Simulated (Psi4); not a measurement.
**Single-point calculation, with input and output: C$_{4}$H$_{6}$**

C$_{4}$H$_{6}$, SMILES CC#CC, computed with TPSSh/cc-pVDZ, RKS (Psi4 1.11).

The geometry comes from this level: PBE0-D4/def2-TZVP.

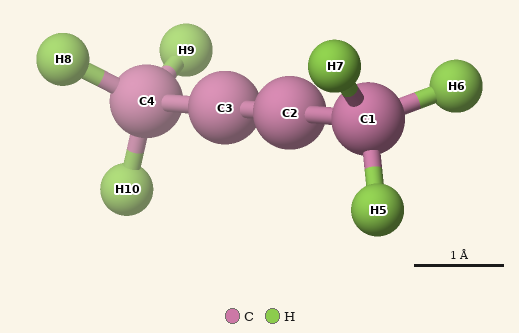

Fig. 1: The structure (ball-and-stick view, seen at a tilt; atoms are numbered from 1 in the order of the input).

Input file (c4h6.in):
```
memory 1600 mb

molecule geom {
  0 1
  C     -0.988400     1.211300    -1.318100
  C     -0.283900     0.351000    -0.385600
  C      0.299800    -0.361500     0.386500
  C      1.005100    -1.221500     1.318700
  H     -1.555600     0.623200    -2.044200
  H     -1.691300     1.865400    -0.795800
  H     -0.291300     1.844700    -1.872600
  H      2.083000    -1.195200     1.139600
  H      0.830200    -0.909200     2.351500
  H      0.675500    -2.259300     1.223000
  symmetry c1
}

set {
  basis                   cc-pVDZ
  scf_type                df
  scf_initial_accelerator none
}

result, w = energy('tpssh', return_wfn=True)
```

Run on 1 thread of Intel Xeon (Sapphire Rapids), 16 GiB of memory available, shared host.

Command:
```bash
psi4 -n 1 c4h6.in c4h6.out
```

What the program printed:
```
Psi4 1.11 release

   => Loading Basis Set <=

    Name: CC-PVDZ
    Role: ORBITAL
    Keyword: BASIS

         ---------------------------------------------------------
                                   SCF
                              RKS Reference
                        1 Threads,   1525 MiB Core
         ---------------------------------------------------------

  ==> Geometry <==

    Molecular point group: c1
    Full point group: C1

    Geometry (in Angstrom), charge = 0, multiplicity = 1:

       Center              X                  Y                   Z               Mass
    ------------   -----------------  -----------------  -----------------  -----------------
         C           -0.996579835542     1.216462879311    -1.318461014590    12.000000000000
         C           -0.292079835542     0.356162879311    -0.385961014590    12.000000000000
         C            0.291620164458    -0.356337120689     0.386138985410    12.000000000000
         C            0.996920164458    -1.216337120689     1.318338985410    12.000000000000
         H           -1.563779835542     0.628362879311    -2.044561014590     1.007825032230
         H           -1.699479835542     1.870562879311    -0.796161014590     1.007825032230
         H           -0.299479835542     1.849862879311    -1.872961014590     1.007825032230
         H            2.074820164458    -1.190037120689     1.139238985410     1.007825032230
         H            0.822020164458    -0.904037120689     2.351138985410     1.007825032230
         H            0.667320164458    -2.254137120689     1.222638985410     1.007825032230

  Running in c1 symmetry.

  Rotational constants: A =      2.68051  B =      0.11310  C =      0.11310 [cm^-1]
  Rotational constants: A =  80359.60776  B =   3390.75873  C =   3390.75407 [MHz]
  Nuclear repulsion =  100.368215738223157

  Charge       = 0
  Multiplicity = 1
  Electrons    = 30
  Nalpha       = 15
  Nbeta        = 15

  ==> Algorithm <==

  SCF Algorithm Type is DF.
  DIIS enabled.
  MOM disabled.
  Fractional occupation disabled.
  Guess Type is SAD.
  Energy threshold   = 1.00e-06
  Density threshold  = 1.00e-06
  Integral threshold = 1.00e-12

  ==> Primary Basis <==

  Basis Set: CC-PVDZ
    Blend: CC-PVDZ
    Number of shells: 42
    Number of basis functions: 86
    Number of Cartesian functions: 90
    Spherical Harmonics?: true
    Max angular momentum: 2

  ==> DFT Potential <==

   => LibXC <=

    Version 7.1.2

   => Composite Functional: TPSSH <=

    TPSSh Hyb-GGA Exchange-Correlation Functional

    Deriv               =              1
    GGA                 =           TRUE
    Meta                =           TRUE

    Exchange Hybrid     =           TRUE
    MP2 Hybrid          =          FALSE

   => Exchange Functionals <=

    0.9000   Tao, Perdew, Staroverov & Scuseria

   => Exact (HF) Exchange <=

    0.1000               HF

   => Correlation Functionals <=

    1.0000   Tao, Perdew, Staroverov & Scuseria

   => LibXC Density Thresholds  <==

    XC_HYB_MGGA_XC_TPSSH:  1.00E-15

   => Molecular Quadrature <=

    Radial Scheme          =       TREUTLER
    Pruning Scheme         =           NONE
    Nuclear Scheme         =       TREUTLER

    Blocking Scheme        =         OCTREE
    BS radius alpha        =              1
    Pruning alpha          =              1
    Radial Points          =             75
    Spherical Points       =            302
    Total Points           =         215142
    Total Blocks           =           1655
    Max Points             =            256
    Max Functions          =             86
    Weights Tolerance      =       1.00E-15

   => Loading Basis Set <=

    Name: (CC-PVDZ AUX)
    Role: JKFIT
    Keyword: DF_BASIS_SCF

  ==> Integral Setup <==

  DFHelper Memory: AOs need 0.025 GiB; user supplied 0.044 GiB.
  SCF_SUBTYPE=INCORE selected. In-core MEM_DF algorithm will be used.
  Using in-core AOs.

  ==> MemDFJK: Density-Fitted J/K Matrices <==

    J tasked:                   Yes
    K tasked:                   Yes
    wK tasked:                   No
    Memory [MiB]:                44
    Algorithm:                 Core
    Schwarz Cutoff:           1E-12
    Mask sparsity (%):       1.5955
    Fitting Condition:        1E-10

   => Auxiliary Basis Set <=

  Basis Set: (CC-PVDZ AUX)
    Blend: CC-PVDZ-JKFIT
    Number of shells: 150
    Number of basis functions: 418
    Number of Cartesian functions: 474
    Spherical Harmonics?: true
    Max angular momentum: 3

  Cached 100.0% of DFT collocation blocks in 1.074 [GiB].

  Minimum eigenvalue in the overlap matrix is 1.1346074675E-04.
  Reciprocal condition number of the overlap matrix is 2.1797940643E-05.
    Using symmetric orthogonalization.

  ==> Pre-Iterations <==

  SCF Guess: Superposition of Atomic Densities via on-the-fly atomic UHF (no occupation information).

   -------------------------
    Irrep   Nso     Nmo
   -------------------------
     A         86      86
   -------------------------
    Total      86      86
   -------------------------

  ==> Iterations <==

                           Total Energy        Delta E     RMS |[F,P]|

   @DF-RKS iter SAD:  -155.32756178564156   -1.55328e+02   0.00000e+00
   @DF-RKS iter   1:  -155.64391494479253   -3.16353e-01   8.96369e-03 DIIS
   @DF-RKS iter   2:  -155.63147826655762    1.24367e-02   9.02701e-03 DIIS
   @DF-RKS iter   3:  -155.99678954020573   -3.65311e-01   3.82273e-04 DIIS
   @DF-RKS iter   4:  -155.99737324784004   -5.83708e-04   9.16001e-05 DIIS
   @DF-RKS iter   5:  -155.99740026893534   -2.70211e-05   2.41081e-05 DIIS
   @DF-RKS iter   6:  -155.99740218037050   -1.91144e-06   1.18486e-05 DIIS
   @DF-RKS iter   7:  -155.99740272206603   -5.41696e-07   2.13804e-06 DIIS
   @DF-RKS iter   8:  -155.99740273441424   -1.23482e-08   1.15511e-06 DIIS
   @DF-RKS iter   9:  -155.99740273950891   -5.09468e-09   1.40050e-08 DIIS
  Energy and wave function converged.

  ==> Post-Iterations <==

   Electrons on quadrature grid:
      Ntotal   =   29.9999983736 ; deviation = -1.626e-06

    Orbital Energies [Eh]
    ---------------------

    Doubly Occupied:

       1A    -10.139009     2A    -10.138996     3A    -10.102747
       4A    -10.100521     5A     -0.760447     6A     -0.723611
       7A     -0.643953     8A     -0.458927     9A     -0.410877
      10A     -0.410859    11A     -0.410228    12A     -0.398793
      13A     -0.398772    14A     -0.230628    15A     -0.230625

    Virtual:

      16A      0.054546    17A      0.054549    18A      0.077894
      19A      0.081771    20A      0.135526    21A      0.135534
      22A      0.170794    23A      0.170807    24A      0.203463
      25A      0.248744    26A      0.382162    27A      0.390755
      28A      0.445258    29A      0.445273    30A      0.498467
      31A      0.498494    32A      0.562019    33A      0.562020
      34A      0.626075    35A      0.630028    36A      0.630046
      37A      0.632867    38A      0.632878    39A      0.673297
      40A      0.685333    41A      0.700107    42A      0.700121
      43A      0.762583    44A      0.898646    45A      0.898669
      46A      0.932172    47A      1.037390    48A      1.037402
      49A      1.063452    50A      1.168131    51A      1.168222
      52A      1.353227    53A      1.372364    54A      1.372405
      55A      1.405245    56A      1.405333    57A      1.412671
      58A      1.427546    59A      1.427582    60A      1.577531
      61A      1.634587    62A      1.634596    63A      1.678022
      64A      1.678065    65A      1.690203    66A      1.733242
      67A      1.733286    68A      1.805656    69A      1.886666
      70A      1.886713    71A      1.998001    72A      2.100279
      73A      2.100317    74A      2.220366    75A      2.220391
      76A      2.222974    77A      2.378405    78A      2.411804
      79A      2.411831    80A      2.423299    81A      2.463892
      82A      2.498123    83A      2.498232    84A      2.745721
      85A      2.745859    86A      3.050049

    Final Occupation by Irrep:
              A
    DOCC [    15 ]
    NA   [    15 ]
    NB   [    15 ]

  @DF-RKS Final Energy:  -155.99740273950891

   => Energetics <=

    Nuclear Repulsion Energy =            100.3682157382231566
    One-Electron Energy =                -406.7353347020900856
    Two-Electron Energy =                 172.0304753574862389
    DFT Exchange-Correlation Energy =     -21.6607591331282343
    Empirical Dispersion Energy =           0.0000000000000000
    VV10 Nonlocal Energy =                  0.0000000000000000
    Total Energy =                       -155.9974027395089138

Computation Completed

Properties will be evaluated at   0.000000,   0.000000,   0.000000 [a0]

Properties computed using the SCF density matrix

 Multipole Moments:

 ------------------------------------------------------------------------------------
     Multipole            Electronic (a.u.)      Nuclear  (a.u.)        Total (a.u.)
 ------------------------------------------------------------------------------------

 L = 1.  Multiply by 2.5417464519 to convert [e a0] to [Debye]
 Dipole X            :         -0.0010175            0.0013321            0.0003146
 Dipole Y            :         -0.0004063            0.0005412            0.0001349
 Dipole Z            :          0.0005036           -0.0006244           -0.0001208
 Magnitude           :                                                    0.0003630

 ------------------------------------------------------------------------------------

	total time  =         11 seconds =       0.18 minutes

    Psi4 run time: 0:00:11.08
```

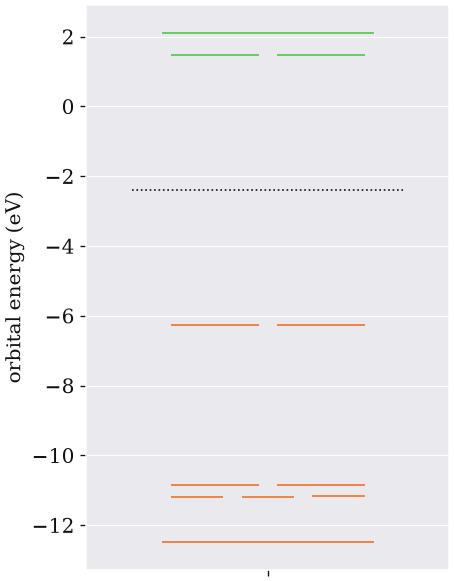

Fig. 2: Orbital energies near the frontier; the dotted line parts filled from empty levels, and levels within 0.02 eV of each other stand side by side. Highest filled −6.28 eV, lowest empty 1.48 eV, 7.76 eV apart.

Summary:

```tsv
quantity	value
outcome	converged
total energy	−155.997403 hartree
basis functions	86
HOMO	−6.28 eV
LUMO	1.48 eV
dipole moment	0.00 D
wall time	12 s
peak memory	1.3 GiB
```
